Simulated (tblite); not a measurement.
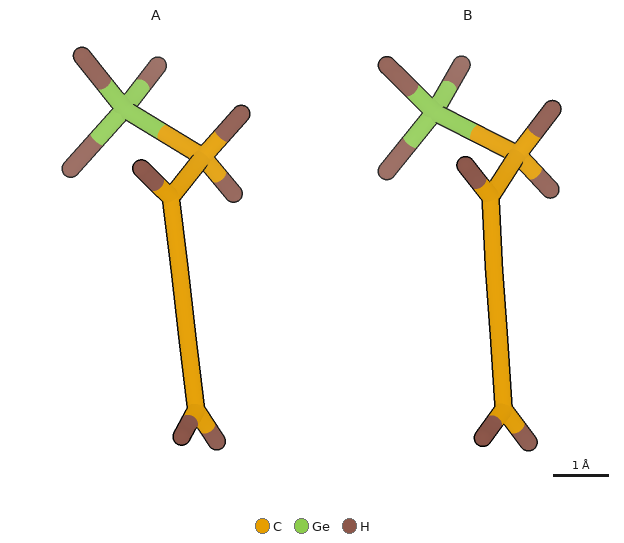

Two geometries of C5H8Ge, drawn at one scale. One is the start of a relaxation, the other its converged end. Style: stick. Shown from a free direction.

All numbers below come from GFN2-xTB geometry optimisation, gas phase (tblite 0.8.0). 

Q: Which of the two is the end point?

A: Structure B is the relaxed one. An H atom moves most after the best rigid fit: 0.24 Å. By element the largest moves are H 0.24 Å, C 0.14 Å, Ge 0.07 Å. Among the contacts that change: Ge–H 1.553 → 1.493 Å, C–Ge 1.947 → 1.987 Å, C–H 1.113 → 1.093 Å, C–H 1.068 → 1.085 Å. Among the angles between lasting bonds that change: C–C–H 120.5° → 116.3°, C–C–C 120.1° → 124.2°, H–C–H 120.5° → 117.0°. Over 77 geometry steps the energy falls by 16.2 kJ/mol. Cost: 0.59 s on 1 thread of Intel(R) Xeon(R) Processor (shared host).
